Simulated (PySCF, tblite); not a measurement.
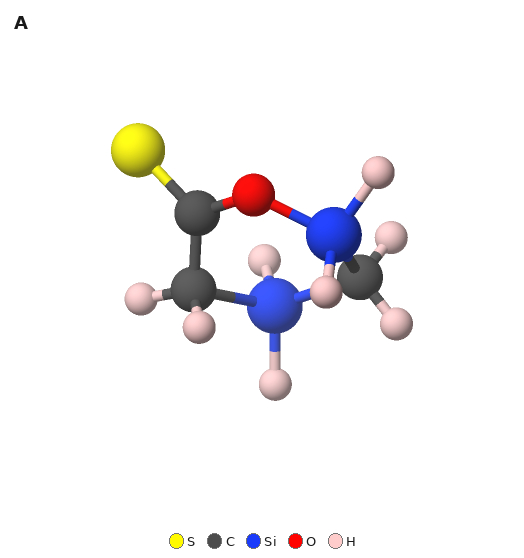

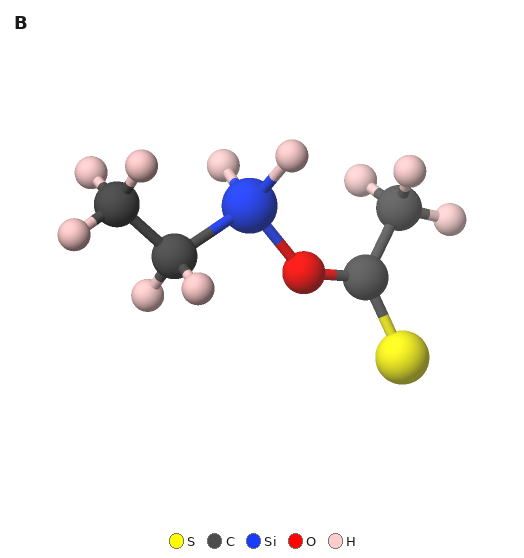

Two related species, optimised with GFN2-xTB; properties computed with PySCF 2.14.0. Both: charge 0, singlet.

Identify both.

Answer. A is C3H8OSSi2 (S=C1C[SiH2]C[SiH2]O1), B is C4H10OSSi (CC[SiH2]OC(C)=S).

Compare them. With PBE0/pcSseg-1: dipole moment (D), HOMO–LUMO gap (eV), HOMO energy (Kohn–Sham orbital) (eV), shielding of O (ppm), Hirshfeld charge of O (e), IAO charge of O (e). With B3LYP/def2-SVPD: lowest vertical singlet excitation (eV), mean static polarisability (bohr³). With GFN2-xTB: mean O–C length (Å), mean O–Si length (Å).

```csv
quantity,A,B
dipole moment (D),4.97,4.20
HOMO–LUMO gap (eV),4.84,4.92
HOMO energy (Kohn–Sham orbital) (eV),−6.18,−6.24
shielding of O (ppm),93.0,96.1
Hirshfeld charge of O (e),−0.18,−0.17
IAO charge of O (e),−0.55,−0.53
lowest vertical singlet excitation (eV),3.02,3.04
mean static polarisability (bohr³),111.6,103.5
mean O–C length (Å),1.326,1.317
mean O–Si length (Å),1.643,1.645
```

Each is one conformer, and GFN2-xTB frequency runs at these geometries show minima.

The geometry is semi-empirical. Around Si such bond lengths and angles can be off by a tenth of an ångström or more and by several degrees, and values that hang on the shape move with them.

Wall-clock times with 15 to 17 atoms in the input: PBE0/pcSseg-1 NMR shielding in PySCF (2 runs), 58 to 59 s each; TDDFT B3LYP/def2-SVPD in PySCF (2 runs), 83 to 86 s each. They ran on one thread of Arm Neoverse N1. The hosts were shared with other jobs.
